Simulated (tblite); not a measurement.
## C4H9ClO2Si: geometry relaxation (part 1 of 4)

C4H9ClO2Si, computed with GFN2-xTB geometry optimisation, gas phase (tblite 0.8.0).

It belongs to a series of runs on one base structure; here: C-C bond made double.

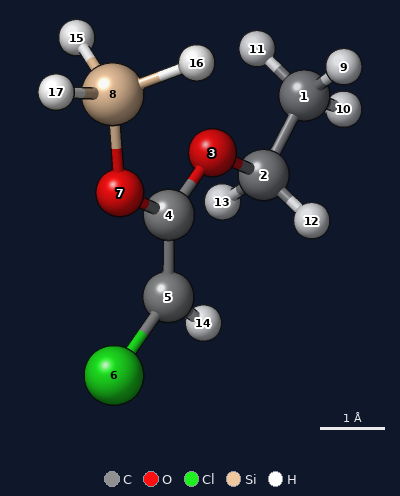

Figure 1. The starting structure (ball-and-stick view, seen at a tilt; atoms are numbered from 1 in the order of the input).

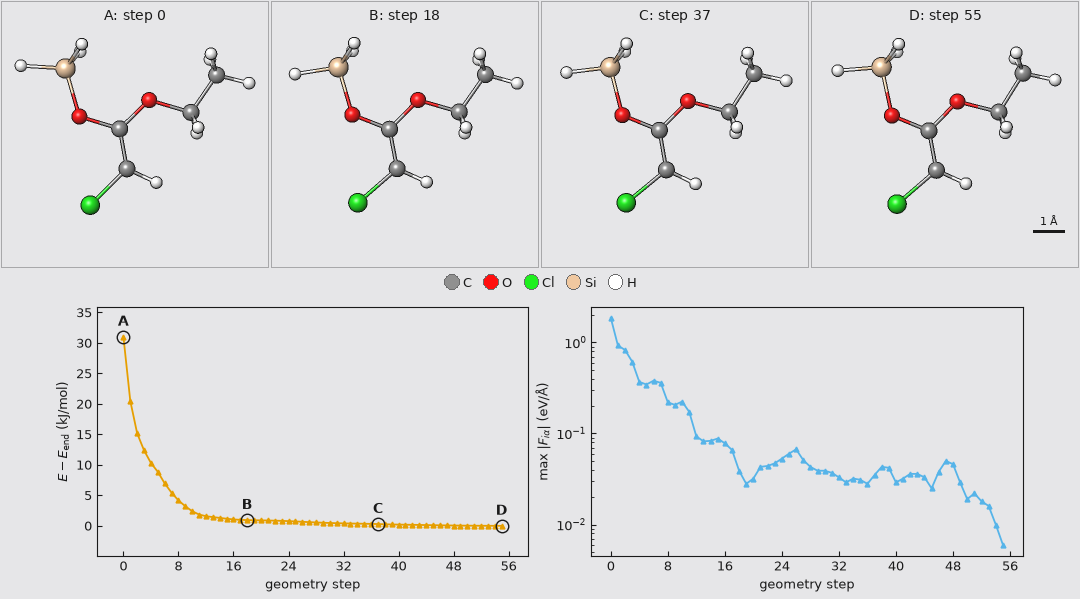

Figure 2. Frames of the relaxation (ball-and-stick view, seen on its broad side) above the curves, on which the letters mark them (steps are counted from 0).

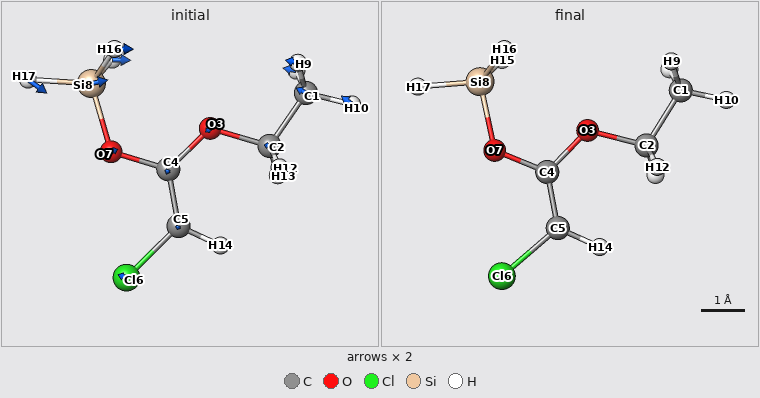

Figure 3. Before (left) and after (right) the relaxation, at one scale (ball-and-stick view, seen on its broad side). The blue arrows give the displacements, magnified 2 times. H17 moves most after the best rigid fit: 0.28 Å. Largest moves by element: H 0.28 Å, Si 0.21 Å, C 0.14 Å, Cl 0.11 Å, O 0.09 Å. Distances before and after: C4–O7 1.396 → 1.325 Å, Si8–H15 1.490 → 1.461 Å, Si8–H17 1.481 → 1.454 Å, C2–O3 1.442 → 1.417 Å. Among the angles that change: O7–Si8–H17 109.5° → 97.3°, O3–C4–O7 118.5° → 111.6°, C5–C4–O7 117.1° → 122.9°. The energy falls by 31.0 kJ/mol in 55 geometry steps. The largest force component goes from 1.9 to 0.006 eV/Å. (Atoms are counted from 1 in the order of the input.)

The input that produced these results follows, with the program's output.

**The input**
```
{"job": {"kind": "relax", "xc": "GFN2-xTB", "basis": "xTB"}, "charge": 0, "multiplicity": 1}
C     -2.124900     1.488800    -0.268100
C     -1.560100     0.093000    -0.281200
O     -0.146100     0.184300    -0.011600
C      0.599900    -0.964200     0.022400
C      0.095300    -2.205300    -0.145300
Cl     1.018100    -3.651200    -0.101100
O      1.968100    -0.863100     0.278300
Si     2.734900     0.590500     0.532600
H     -1.644300     2.107200    -1.028800
H     -3.213900     1.469400    -0.455800
H     -1.959400     1.976800     0.695900
H     -1.731900    -0.373100    -1.250000
H     -2.046700    -0.503200     0.521300
H     -0.934900    -2.431800    -0.357000
H      2.168200     1.283100     1.724100
H      2.594000     1.458200    -0.656700
H      4.176700     0.352600     0.770800
```

The first line tells a small driver script what to run in tblite; the rest is the geometry in Å.

Run as:
```bash
OMP_NUM_THREADS=1 python <driver script> task.json out
```

**What the program printed**
```
step      E/eV     max force
  0    -751.01701    2.139
  1    -751.12608    1.206
  2    -751.18127    0.896
  3    -751.21016    0.626
  4    -751.23161    0.416
  5    -751.24663    0.370
  6    -751.26626    0.386
  7    -751.28215    0.364
  8    -751.29527    0.261
  9    -751.30519    0.241
 10    -751.31366    0.241
 11    -751.31924    0.189
 12    -751.32211    0.115
 13    -751.32363    0.107
 14    -751.32497    0.086
 15    -751.32639    0.090
 16    -751.32757    0.080
 17    -751.32831    0.067
 18    -751.32871    0.046
 19    -751.32896    0.035
 20    -751.32917    0.043
 21    -751.32940    0.056
 22    -751.32968    0.052
 23    -751.33002    0.054
 24    -751.33045    0.058
 25    -751.33098    0.070
 26    -751.33159    0.075
 27    -751.33219    0.062
 28    -751.33273    0.051
 29    -751.33320    0.050
 30    -751.33362    0.050
 31    -751.33399    0.040
 32    -751.33429    0.038
 33    -751.33453    0.032
 34    -751.33473    0.040
 35    -751.33493    0.038
 36    -751.33516    0.038
 37    -751.33546    0.045
 38    -751.33582    0.057
 39    -751.33615    0.053
 40    -751.33638    0.038
 41    -751.33656    0.034
 42    -751.33674    0.037
 43    -751.33695    0.038
 44    -751.33718    0.044
 45    -751.33740    0.039
 46    -751.33759    0.038
 47    -751.33777    0.051
 48    -751.33795    0.047
 49    -751.33809    0.029
 50    -751.33820    0.025
 51    -751.33828    0.022
 52    -751.33836    0.024
 53    -751.33843    0.017
 54    -751.33846    0.011
 55    -751.33848    0.007
```

**Trajectory as extended XYZ (Å, eV, eV/Å), 47 of the 56 frames kept, from step=0 to step=55**
```
17
Properties=species:S:1:pos:R:3:forces:R:3 step=0 energy=-751.01701
C    -2.1249    1.4888   -0.2681   -0.4490   0.7420  -0.0100
C    -1.5601    0.0930   -0.2812    0.4520  -0.2940   0.7280
O    -0.1461    0.1843   -0.0116    0.4310  -0.5120  -0.0540
C     0.5999   -0.9642    0.0224    1.0500  -0.9700   0.2230
C     0.0953   -2.2053   -0.1453   -0.1740   0.5930  -0.0590
Cl    1.0181   -3.6512   -0.1011    0.3180   0.0990   0.0690
O     1.9681   -0.8631    0.2783   -1.8620   1.0180  -0.2650
Si    2.7349    0.5905    0.5326   -0.0110   0.4080   0.1500
H    -1.6443    2.1072   -1.0288   -0.0950  -0.1320   0.0450
H    -3.2139    1.4694   -0.4558    0.5780  -0.0740   0.0400
H    -1.9594    1.9768    0.6959    0.0090  -0.1810  -0.1150
H    -1.7319   -0.3731   -1.2500    0.0680  -0.1790  -0.1160
H    -2.0467   -0.5032    0.5213    0.2570   0.0770  -0.3720
H    -0.9349   -2.4318   -0.3570   -0.0410   0.2740   0.0310
H     2.1682    1.2831    1.7241    0.0770  -0.2930  -0.3800
H     2.5940    1.4582   -0.6567   -0.0660  -0.2330   0.2010
H     4.1767    0.3526    0.7708   -0.5430  -0.3430  -0.1180
17
Properties=species:S:1:pos:R:3:forces:R:3 step=1 energy=-751.12608
C    -2.1313    1.4994   -0.2682    0.1140   0.0740   0.0700
C    -1.5536    0.0888   -0.2708    0.3460   0.0930   0.0780
O    -0.1400    0.1770   -0.0123    0.3580  -0.5020  -0.0120
C     0.6149   -0.9781    0.0256    0.2170  -0.0440   0.1190
C     0.0928   -2.1968   -0.1462   -0.2180  -0.2480  -0.1140
Cl    1.0227   -3.6498   -0.1001    0.2290   0.1510   0.0580
O     1.9415   -0.8486    0.2745   -0.7700   0.9260  -0.0670
Si    2.7348    0.5963    0.5347   -0.1660   0.2540   0.0410
H    -1.6456    2.1053   -1.0281   -0.0410  -0.0290  -0.0440
H    -3.2056    1.4684   -0.4552    0.1910  -0.0650  -0.0190
H    -1.9593    1.9742    0.6943    0.0050  -0.0370   0.0250
H    -1.7309   -0.3756   -1.2517    0.1130  -0.0550   0.1490
H    -2.0431   -0.5021    0.5160    0.1460  -0.0660  -0.1010
H    -0.9355   -2.4279   -0.3565   -0.0390   0.2920   0.0310
H     2.1693    1.2789    1.7187    0.0260  -0.2060  -0.2410
H     2.5930    1.4549   -0.6538   -0.0610  -0.1640   0.1280
H     4.1689    0.3477    0.7691   -0.4510  -0.3730  -0.1020
17
Properties=species:S:1:pos:R:3:forces:R:3 step=2 energy=-751.18127
C    -2.1308    1.5047   -0.2666    0.3820  -0.2440   0.0530
C    -1.5433    0.0896   -0.2654    0.1990   0.1190  -0.1700
O    -0.1294    0.1627   -0.0129    0.0210  -0.0520  -0.0010
C     0.6251   -0.9839    0.0295   -0.8260  -0.3240  -0.1240
C     0.0868   -2.1997   -0.1491    0.2480  -0.0300   0.0050
Cl    1.0296   -3.6457   -0.0984    0.1890   0.0860   0.0450
O     1.9142   -0.8218    0.2717    0.3670   0.6290   0.1250
Si    2.7308    0.6043    0.5365   -0.1930   0.1440  -0.0610
H    -1.6470    2.1040   -1.0289    0.0080   0.0440  -0.0800
H    -3.1983    1.4665   -0.4554    0.0080  -0.0820  -0.0370
H    -1.9591    1.9724    0.6943    0.0210   0.0640   0.1290
H    -1.7279   -0.3778   -1.2487    0.1460   0.0170   0.2260
H    -2.0384   -0.5032    0.5118    0.1260  -0.0860   0.0110
H    -0.9366   -2.4197   -0.3556   -0.2320   0.2030  -0.0160
H     2.1703    1.2726    1.7112   -0.0610  -0.0570  -0.0220
H     2.5913    1.4498   -0.6498   -0.0610  -0.0380  -0.0010
H     4.1556    0.3372    0.7662   -0.3430  -0.3930  -0.0830
17
Properties=species:S:1:pos:R:3:forces:R:3 step=4 energy=-751.23161
C    -2.1170    1.5016   -0.2637    0.1370  -0.0960   0.0230
C    -1.5271    0.0925   -0.2644   -0.0820  -0.0140  -0.0500
O    -0.1227    0.1505   -0.0139   -0.2090   0.2480  -0.0050
C     0.6102   -0.9943    0.0300   -0.0730   0.0990  -0.0120
C     0.0875   -2.2102   -0.1529    0.0820  -0.0460  -0.0010
Cl    1.0445   -3.6389   -0.0948    0.1570  -0.0210   0.0300
O     1.8996   -0.7785    0.2730    0.0310  -0.2750   0.0050
Si    2.7203    0.6191    0.5352   -0.0700   0.1580  -0.0570
H    -1.6476    2.1047   -1.0327    0.0600   0.0410  -0.0250
H    -3.1885    1.4606   -0.4567    0.1280  -0.1060   0.0070
H    -1.9576    1.9733    0.6995    0.0560   0.0370   0.0500
H    -1.7186   -0.3795   -1.2384    0.1260  -0.0060   0.0270
H    -2.0274   -0.5069    0.5074    0.1260  -0.0340   0.0440
H    -0.9458   -2.4038   -0.3552   -0.0820   0.0600  -0.0030
H     2.1674    1.2664    1.7060   -0.1470   0.1450   0.2200
H     2.5869    1.4456   -0.6482   -0.0590   0.1760  -0.1980
H     4.1290    0.3097    0.7599   -0.1840  -0.3690  -0.0550
17
Properties=species:S:1:pos:R:3:forces:R:3 step=5 energy=-751.24663
C    -2.1095    1.4983   -0.2623   -0.0280   0.0890   0.0010
C    -1.5239    0.0931   -0.2652   -0.1160  -0.0560   0.0570
O    -0.1255    0.1522   -0.0144   -0.0680   0.1750   0.0120
C     0.6040   -0.9942    0.0300    0.1200   0.0670   0.0060
C     0.0891   -2.2156   -0.1542   -0.0270   0.1680   0.0040
Cl    1.0526   -3.6372   -0.0931    0.1290  -0.0280   0.0230
O     1.8960   -0.7711    0.2735   -0.0910  -0.3450  -0.0230
Si    2.7155    0.6272    0.5334   -0.1110   0.0880  -0.0200
H    -1.6464    2.1059   -1.0345    0.0640  -0.0030   0.0310
H    -3.1827    1.4564   -0.4570    0.1640  -0.0960   0.0240
H    -1.9559    1.9745    0.7024    0.0700  -0.0120  -0.0220
H    -1.7128   -0.3801   -1.2345    0.0840  -0.0440  -0.0980
H    -2.0211   -0.5088    0.5070    0.0930  -0.0260   0.0520
H    -0.9505   -2.3974   -0.3551    0.0480  -0.0030   0.0140
H     2.1632    1.2677    1.7093   -0.1310   0.1580   0.1970
H     2.5842    1.4482   -0.6521   -0.0570   0.2060  -0.2090
H     4.1166    0.2929    0.7566   -0.1420  -0.3380  -0.0490
17
Properties=species:S:1:pos:R:3:forces:R:3 step=6 energy=-751.26626
C    -2.0994    1.4960   -0.2603   -0.1670   0.2230  -0.0140
C    -1.5213    0.0931   -0.2652   -0.0820  -0.0560   0.1130
O    -0.1294    0.1570   -0.0146    0.1320   0.0470   0.0370
C     0.5968   -0.9922    0.0300    0.2590  -0.0240   0.0120
C     0.0899   -2.2200   -0.1563   -0.0610   0.3800   0.0260
Cl    1.0667   -3.6349   -0.0900    0.0330   0.0470   0.0100
O     1.8900   -0.7662    0.2742   -0.1240  -0.2710  -0.0280
Si    2.7052    0.6400    0.5306   -0.1720  -0.0390   0.0130
H    -1.6433    2.1073   -1.0362    0.0770  -0.0470   0.0840
H    -3.1711    1.4484   -0.4569    0.1030  -0.0580   0.0290
H    -1.9519    1.9758    0.7059    0.0850  -0.0560  -0.0880
H    -1.7029   -0.3820   -1.2312    0.0180  -0.0690  -0.1980
H    -2.0104   -0.5122    0.5078    0.0180  -0.0290   0.0770
H    -0.9553   -2.3883   -0.3545    0.1550  -0.1010   0.0210
H     2.1546    1.2726    1.7177   -0.0850   0.1360   0.0930
H     2.5791    1.4562   -0.6618   -0.0540   0.1860  -0.1430
H     4.0957    0.2615    0.7510   -0.1350  -0.2680  -0.0460
17
Properties=species:S:1:pos:R:3:forces:R:3 step=7 energy=-751.28215
C    -2.0923    1.4966   -0.2587   -0.1800   0.1860  -0.0240
C    -1.5201    0.0927   -0.2642    0.0020  -0.0380   0.0880
O    -0.1304    0.1620   -0.0141    0.2240  -0.0450   0.0460
C     0.5934   -0.9896    0.0301    0.2690  -0.0390   0.0110
C     0.0898   -2.2188   -0.1577   -0.0420   0.3600   0.0370
Cl    1.0797   -3.6314   -0.0871   -0.0740   0.1520  -0.0020
O     1.8846   -0.7657    0.2747   -0.0410  -0.1310  -0.0100
Si    2.6925    0.6504    0.5280   -0.1710  -0.1200   0.0190
H    -1.6390    2.1079   -1.0364    0.0890  -0.0570   0.0950
H    -3.1599    1.4402   -0.4565   -0.0260  -0.0050   0.0190
H    -1.9467    1.9763    0.7078    0.0880  -0.0590  -0.0930
H    -1.6937   -0.3848   -1.2313   -0.0260  -0.0460  -0.1780
H    -2.0007   -0.5161    0.5102   -0.0390  -0.0170   0.0760
H    -0.9571   -2.3820   -0.3536    0.1870  -0.1660   0.0180
H     2.1453    1.2795    1.7267   -0.0370   0.0920  -0.0330
H     2.5736    1.4665   -0.6728   -0.0500   0.1160  -0.0180
H     4.0741    0.2283    0.7450   -0.1740  -0.1820  -0.0500
17
Properties=species:S:1:pos:R:3:forces:R:3 step=8 energy=-751.29527
C    -2.0886    1.4989   -0.2578   -0.1030   0.0360  -0.0250
C    -1.5190    0.0921   -0.2628    0.0910  -0.0170   0.0250
O    -0.1281    0.1660   -0.0128    0.1930  -0.0700   0.0370
C     0.5944   -0.9866    0.0301    0.1660  -0.0090   0.0050
C     0.0894   -2.2130   -0.1582    0.0060   0.1880   0.0360
Cl    1.0888   -3.6251   -0.0848   -0.1400   0.2200  -0.0110
O     1.8815   -0.7684    0.2754    0.0950   0.0020   0.0150
Si    2.6787    0.6568    0.5259   -0.1130  -0.1260   0.0080
H    -1.6335    2.1076   -1.0350    0.0890  -0.0430   0.0720
H    -3.1518    1.4334   -0.4558   -0.1470   0.0480   0.0040
H    -1.9406    1.9759    0.7080    0.0760  -0.0370  -0.0590
H    -1.6862   -0.3875   -1.2339   -0.0410   0.0050  -0.0710
H    -1.9933   -0.5197    0.5140   -0.0560   0.0130   0.0370
H    -0.9554   -2.3799   -0.3527    0.1480  -0.1840   0.0060
H     2.1367    1.2872    1.7339    0.0010   0.0440  -0.1460
H     2.5679    1.4774   -0.6823   -0.0510   0.0280   0.1170
H     4.0523    0.1968    0.7389   -0.2130  -0.0980  -0.0520
17
Properties=species:S:1:pos:R:3:forces:R:3 step=10 energy=-751.31366
C    -2.0884    1.5005   -0.2581    0.0570  -0.1710  -0.0080
C    -1.5133    0.0903   -0.2609    0.0990   0.0180  -0.0520
O    -0.1178    0.1701   -0.0095   -0.0010   0.0290  -0.0010
C     0.6035   -0.9811    0.0304   -0.0620   0.0580   0.0010
C     0.0903   -2.1987   -0.1567    0.0410  -0.1260   0.0120
Cl    1.0921   -3.6059   -0.0826   -0.0560   0.1090  -0.0050
O     1.8855   -0.7750    0.2771    0.1620   0.0500   0.0180
Si    2.6574    0.6588    0.5233    0.0320   0.0170  -0.0140
H    -1.6217    2.1053   -1.0297    0.0350  -0.0200   0.0090
H    -3.1510    1.4285   -0.4549   -0.1250   0.0940  -0.0010
H    -1.9291    1.9739    0.7057    0.0180  -0.0060   0.0050
H    -1.6792   -0.3895   -1.2392   -0.0010   0.0670   0.1250
H    -1.9871   -0.5224    0.5198    0.0010   0.0610  -0.0600
H    -0.9461   -2.3883   -0.3514   -0.0010  -0.1000  -0.0160
H     2.1258    1.2998    1.7343    0.0050   0.0020  -0.2040
H     2.5578    1.4922   -0.6862   -0.0610  -0.0640   0.2240
H     4.0143    0.1537    0.7287   -0.1430  -0.0180  -0.0330
17
Properties=species:S:1:pos:R:3:forces:R:3 step=11 energy=-751.31924
C    -2.0886    1.4982   -0.2586    0.0640  -0.1250   0.0020
C    -1.5090    0.0897   -0.2607    0.0400   0.0290  -0.0370
O    -0.1133    0.1715   -0.0083   -0.0490   0.0710  -0.0120
C     0.6069   -0.9791    0.0307   -0.0870   0.0460   0.0030
C     0.0912   -2.1950   -0.1557    0.0160  -0.1230   0.0040
Cl    1.0910   -3.5968   -0.0821    0.0360  -0.0080   0.0030
O     1.8896   -0.7763    0.2778    0.0730   0.0010  -0.0040
Si    2.6515    0.6591    0.5225    0.0630   0.0450  -0.0130
H    -1.6170    2.1037   -1.0273    0.0020  -0.0260  -0.0050
H    -3.1540    1.4296   -0.4545   -0.0280   0.0840   0.0070
H    -1.9249    1.9727    0.7044   -0.0070  -0.0150   0.0090
H    -1.6775   -0.3887   -1.2388    0.0220   0.0500   0.1200
H    -1.9855   -0.5216    0.5201    0.0280   0.0520  -0.0670
H    -0.9423   -2.3943   -0.3514   -0.0410  -0.0490  -0.0190
H     2.1228    1.3038    1.7287   -0.0190   0.0210  -0.1500
H     2.5531    1.4952   -0.6814   -0.0660  -0.0390   0.1730
H     3.9990    0.1404    0.7248   -0.0480  -0.0140  -0.0140
17
Properties=species:S:1:pos:R:3:forces:R:3 step=12 energy=-751.32211
C    -2.0878    1.4955   -0.2588    0.0300  -0.0290   0.0060
C    -1.5059    0.0899   -0.2608   -0.0050   0.0310  -0.0060
O    -0.1114    0.1731   -0.0079   -0.0370   0.0650  -0.0110
C     0.6075   -0.9780    0.0310   -0.0590   0.0170   0.0040
C     0.0918   -2.1946   -0.1551   -0.0070  -0.0550   0.0030
Cl    1.0914   -3.5924   -0.0818    0.0840  -0.0690   0.0070
O     1.8919   -0.7763    0.2779   -0.0150  -0.0310  -0.0200
Si    2.6495    0.6601    0.5220    0.0520   0.0050  -0.0010
H    -1.6147    2.1022   -1.0261   -0.0110  -0.0300  -0.0100
H    -3.1556    1.4317   -0.4541    0.0390   0.0650   0.0130
H    -1.9229    1.9716    0.7037   -0.0140  -0.0250   0.0050
H    -1.6763   -0.3876   -1.2366    0.0300   0.0160   0.0600
H    -1.9842   -0.5202    0.5188    0.0320   0.0280  -0.0410
H    -0.9410   -2.3982   -0.3517   -0.0380  -0.0250  -0.0150
H     2.1210    1.3060    1.7228   -0.0420   0.0470  -0.0850
H     2.5494    1.4960   -0.6757   -0.0670   0.0090   0.0930
H     3.9902    0.1333    0.7225    0.0280  -0.0190  -0.0010
17
Properties=species:S:1:pos:R:3:forces:R:3 step=13 energy=-751.32363
C    -2.0868    1.4938   -0.2587   -0.0020   0.0420   0.0060
C    -1.5043    0.0906   -0.2608   -0.0210   0.0250   0.0150
O    -0.1110    0.1748   -0.0080   -0.0050   0.0320  -0.0060
C     0.6066   -0.9774    0.0312   -0.0240  -0.0090   0.0020
C     0.0919   -2.1955   -0.1548   -0.0150  -0.0010   0.0040
Cl    1.0934   -3.5916   -0.0815    0.0820  -0.0680   0.0080
O     1.8923   -0.7762    0.2775   -0.0610  -0.0350  -0.0250
Si    2.6494    0.6608    0.5217    0.0270  -0.0460   0.0100
H    -1.6138    2.1009   -1.0257   -0.0080  -0.0250  -0.0130
H    -3.1553    1.4338   -0.4537    0.0550   0.0470   0.0130
H    -1.9222    1.9706    0.7036   -0.0100  -0.0250   0.0070
H    -1.6750   -0.3868   -1.2344    0.0260  -0.0080   0.0010
H    -1.9828   -0.5191    0.5174    0.0220   0.0050  -0.0080
H    -0.9412   -2.4002   -0.3521   -0.0170  -0.0210  -0.0100
H     2.1193    1.3080    1.7183   -0.0520   0.0620  -0.0430
H     2.5463    1.4965   -0.6713   -0.0640   0.0450   0.0330
H     3.9863    0.1291    0.7213    0.0660  -0.0210   0.0060
17
Properties=species:S:1:pos:R:3:forces:R:3 step=14 energy=-751.32497
C    -2.0858    1.4931   -0.2585   -0.0200   0.0830   0.0050
C    -1.5033    0.0917   -0.2607   -0.0200   0.0130   0.0220
O    -0.1108    0.1769   -0.0081    0.0220  -0.0120   0.0000
C     0.6051   -0.9769    0.0314    0.0020  -0.0320  -0.0030
C     0.0918   -2.1965   -0.1545   -0.0160   0.0260   0.0060
Cl    1.0968   -3.5920   -0.0810    0.0560  -0.0320   0.0060
O     1.8917   -0.7767    0.2768   -0.0760  -0.0240  -0.0230
Si    2.6497    0.6604    0.5217    0.0000  -0.0780   0.0160
H    -1.6132    2.0994   -1.0258    0.0030  -0.0100  -0.0180
H    -3.1541    1.4364   -0.4531    0.0390   0.0310   0.0080
H    -1.9218    1.9693    0.7037    0.0000  -0.0140   0.0170
H    -1.6733   -0.3863   -1.2325    0.0190  -0.0230  -0.0440
H    -1.9811   -0.5182    0.5162    0.0070  -0.0140   0.0240
H    -0.9418   -2.4023   -0.3526    0.0100  -0.0220  -0.0030
H     2.1166    1.3109    1.7139   -0.0520   0.0640  -0.0160
H     2.5424    1.4980   -0.6671   -0.0570   0.0630  -0.0070
H     3.9840    0.1248    0.7203    0.0830  -0.0200   0.0100
```

Time and hardware: the GFN2-xTB geometry optimisation behind this (17 atoms in its input) needed 1.6 s of wall time on one thread of Intel Xeon at 2.5 GHz, with a peak memory of 0.18 GiB. The host was shared with other jobs.
